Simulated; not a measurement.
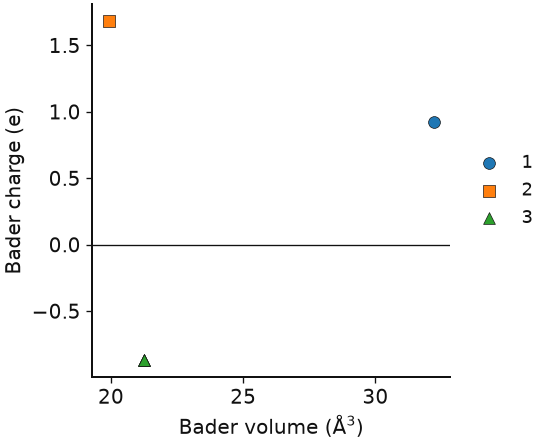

Bader charges of the atoms (positive: electrons lost), against the volumes of their basins.

Calculation on RbEuF₃, space group Pm-3m, 5 atoms in the cell; a = 4.90 Å, b = 4.90 Å, c = 4.90 Å, α = 90.00°, β = 90.00°, γ = 90.00°.

DFT with r2SCAN, PAW plane waves, Ueff = 3.63 eV on Eu f, spin-polarised, 4×4×4 k mesh, Fermi-Dirac smearing of 0.031 eV.

### Which number is which element?

1 is Rb; 2 is Eu; 3 is F. The Bader charges are Eu +1.68 e, Rb +0.92 e and F −0.87 e.

This magnetic state lies 846 meV an atom above the lowest one found. The structure was built from a prototype or by substitution, so it need not be a known phase. Spin-orbit coupling is left out, which matters for Eu.

Time and hardware: the run behind this (5 atoms in its input) took 37 s on one thread (processor not recorded). The program was a development build.
